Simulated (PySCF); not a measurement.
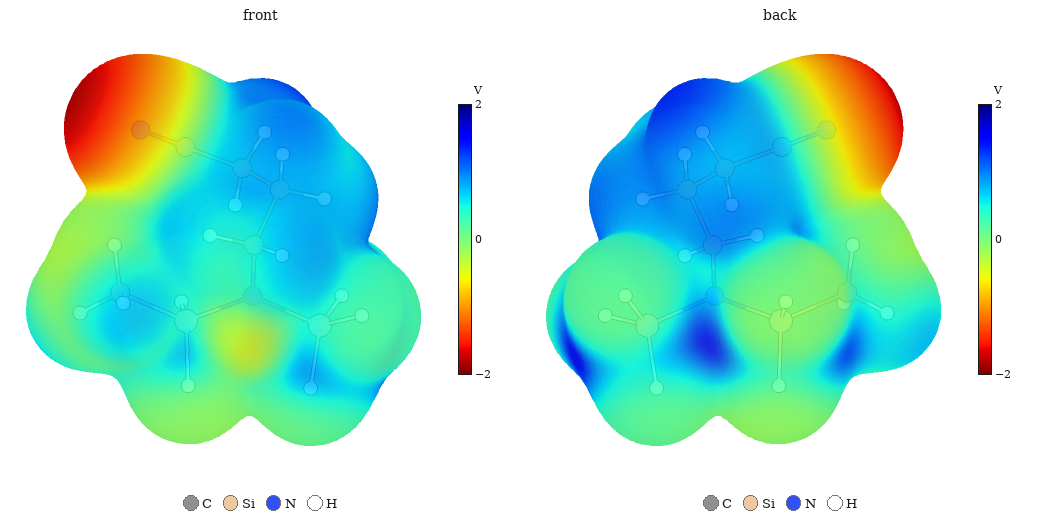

*C5H14N2Si2 (SMILES C[SiH2]N([SiH3])CCCC#N). The molecular electrostatic potential painted on the density surface at 0.002 e/bohr³, seen from the front and from behind; red is negative and blue positive.*

Geometry: GFN2-xTB.

The calculation used PBE0/pcSseg-1, SCF density, gas phase, non-relativistic (PySCF 2.14.0).

```xyz
23

C    -1.3195    2.3029    0.2111
Si   -1.5144    0.7313   -0.8209
N    -0.8714   -0.6624    0.0016
Si   -1.1723   -2.2674   -0.5918
C     0.0766   -0.5209    1.0896
C     1.5143   -0.8844    0.7058
C     2.0762    0.0318   -0.3862
C     2.2506    1.3737    0.1021
N     2.3925    2.4336    0.5075
H    -0.2816    2.6002    0.3260
H    -1.7495    2.1928    1.2025
H    -1.8355    3.1226   -0.2783
H    -0.8329    0.9089   -2.1182
H    -2.9324    0.4497   -1.0597
H    -2.5198   -2.2854   -1.1448
H    -0.2053   -2.6435   -1.6360
H    -1.0235   -3.1680    0.5528
H     0.0570    0.5056    1.4582
H    -0.2260   -1.1786    1.9129
H     1.5344   -1.9138    0.3433
H     2.1413   -0.8208    1.5984
H     1.3888    0.0552   -1.2360
H     3.0476   -0.3362   -0.7297
```

Question: Describe the electrostatic potential map.

Answer: The most negative region (about −1.8 V) lies over N9, the most positive (about +1.4 V) over Si2 and Si4. N9 is a likely acceptor of a hydrogen bond.

Time and hardware: the PBE0/pcSseg-1 NMR shielding run behind this (23 atoms in its input) needed 2.2 min of wall time on one thread of Arm Neoverse N1, with a peak memory of 1.1 GiB. The host was shared with other jobs.
